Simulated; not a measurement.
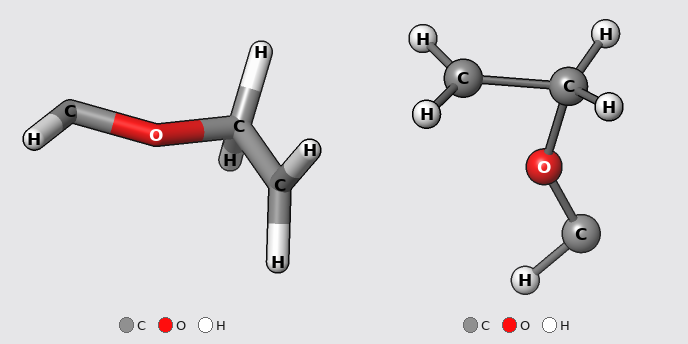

The same structure drawn twice, from different directions.

State: charge +1, singlet. The computed structure is the end point of a PBE-D4/def2-SVP optimisation. No frequency run is at hand to confirm it as a minimum.

Count the atoms of each element.

C₃H₅O⁺, 9 atoms: 3 carbon, 5 hydrogen and 1 oxygen.

What is the point group of this geometry?

Cs.

How many atoms are distinct by symmetry?

7: 1 C, 1 C, 1 C, 1 O, 2 H, 2 H, 1 H.

Count the bonded pairs by element.

5 C–H, 2 C–O, 1 C–C. Sticks follow a distance rule.

Run time: the calculation behind this (9 atoms in its input) took 18 s of wall time on 2 threads of Arm Neoverse V1. The host was shared with other jobs. The program was a development build.
